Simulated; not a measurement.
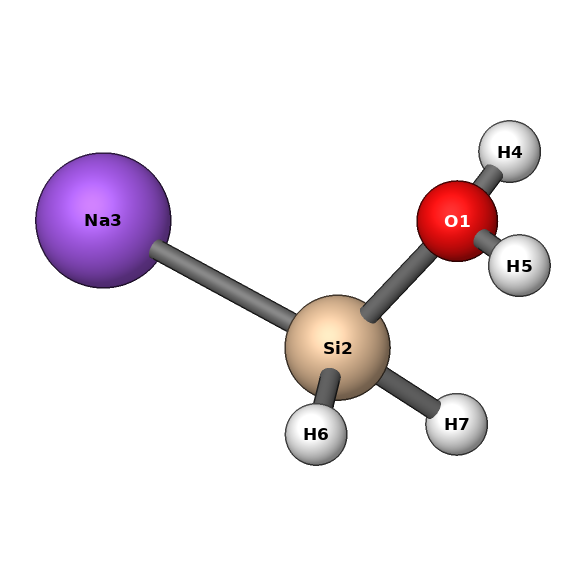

The questions are on Mulliken charges. Charge +1, singlet. Computed geometry: PBE0-D4/def2-TZVP optimisation. No frequency run is at hand to confirm it as a minimum. Properties computed with RKS PBE0-D4/def2-TZVP.

Give the Mulliken charges atom by atom.

| atom | value (e) |
| --- | --- |
| O1 | −0.47 |
| Si2 | −0.06 |
| Na3 | 0.69 |
| H4 | 0.39 |
| H5 | 0.41 |
| H6 | 0.02 |
| H7 | 0.02 |

Mulliken values depend strongly on the basis set and can even reverse the polarity of a bond.

Time and hardware: the PBE0-D4/def2-TZVP run behind this (7 atoms in its input) took 21 s (wall time) on 2 threads of Arm Neoverse V1. The host was shared, and the program was a development build.
